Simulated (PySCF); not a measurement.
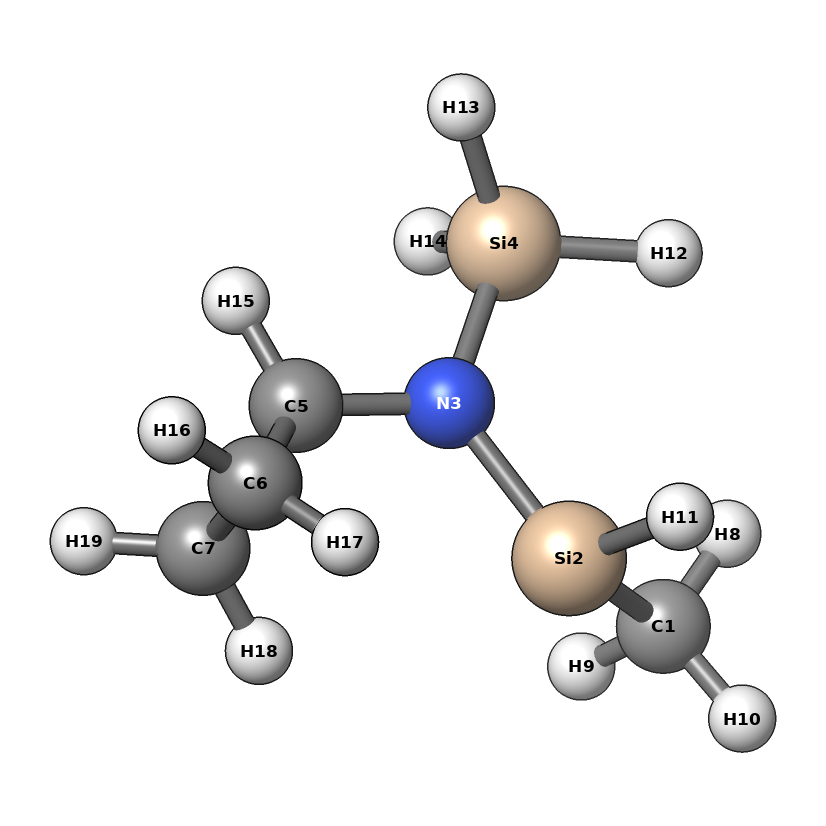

Charge 0, doublet. Computed geometry: GFN2-xTB optimisation. No frequency run is at hand to confirm it as a minimum. Computed with UKS B3LYP, pcH-1 on C H N Si, non-relativistic (PySCF 2.14.0). Fermi-contact and spin-dipolar terms alone, no spin-orbit part.

Question: Which nucleus has the largest dipolar (anisotropic) hyperfine coupling?

Answer: 29Si at Si2: principal values −170.1, 84.1, 86.0 MHz.

List the isotropic and dipolar parts for the nuclei with the largest dipolar parts, one of each equivalent set.

| atom | isotope | a_iso (MHz) | dipolar part (MHz) |
| --- | --- | --- | --- |
| Si2 | 29Si | −511.3 | −170.1, 84.1, 86.0 |
| H18 | 1H | −0.2 | −6.3, −3.3, 9.6 |
| H11 | 1H | 84.8 | −9.1, 0.9, 8.2 |
| H17 | 1H | −0.6 | −5.7, −3.1, 8.8 |
| C1 | 13C | 22.1 | −4.1, −3.7, 7.9 |
| H9 | 1H | 5.9 | −4.3, −2.6, 6.9 |
| H10 | 1H | −0.4 | −4.1, −2.3, 6.4 |
| Si4 | 29Si | −31.4 | −4.5, 2.0, 2.5 |

The geometry is semi-empirical. Around Si such bond lengths and angles can be off by a tenth of an ångström or more and by several degrees, and values that hang on the shape move with them.

Cost: the PySCF run behind this (19 atoms in its input) took 5.1 min of wall time on one thread of Intel Xeon at 2.5 GHz, with a peak memory of 0.99 GiB. The host was shared with other jobs.
